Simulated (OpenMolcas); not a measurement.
# How methods differ on C2F6 (hexafluoroethane)

C2F6: 8 atoms, total charge 0, spin state singlet. SMILES: `FC(F)(F)C(F)(F)F`. The coordinates come from a PBE0-D4/def2-TZVP relaxation.

Quantity: the vertical energy of the triplet above the singlet, in eV. The values are calculated.

```json
{"level": "HF/6-31G* (spherical functions)", "kind": "Hartree–Fock", "program": "OpenMolcas", "value (eV)": "13.08", "CPU time (all runs)": "76 s"}
{"level": "SVWN5/6-31G* (spherical functions)", "kind": "LDA", "program": "OpenMolcas", "value (eV)": "10.00", "CPU time (all runs)": "3 min"}
{"level": "BLYP/6-31G* (spherical functions)", "kind": "GGA", "program": "OpenMolcas", "value (eV)": "10.10", "CPU time (all runs)": "3.8 min"}
{"level": "revPBE/6-31G* (spherical functions)", "kind": "GGA", "program": "OpenMolcas", "value (eV)": "10.06", "CPU time (all runs)": "3.6 min"}
{"level": "TPSS/6-31G* (spherical functions)", "kind": "meta-GGA", "program": "OpenMolcas", "value (eV)": "10.21", "CPU time (all runs)": "5.9 min"}
{"level": "PBE0/6-31G* (spherical functions)", "kind": "global hybrid", "program": "OpenMolcas", "value (eV)": "10.90", "CPU time (all runs)": "3.9 min"}
```

The values span 10.00 to 13.08 eV. A triplet this far above the singlet is often a Rydberg-like or dissociative state; sets without diffuse functions put Rydberg states too high. Times are those of the runs behind each value, whatever else they computed, on shared processors: orders of magnitude only.

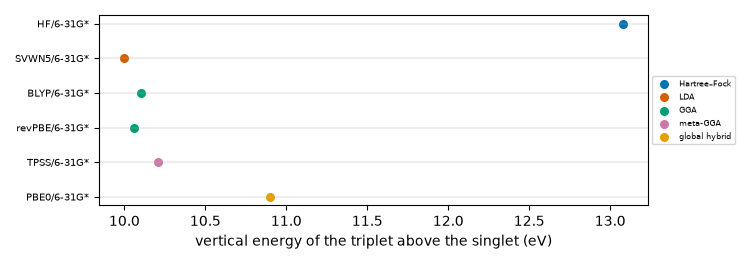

The values of the table, level by level.

Hardware used for the timed runs behind this: one thread of Intel Xeon Platinum 8259CL (Skylake/Cascade Lake). The hosts were shared with other jobs.
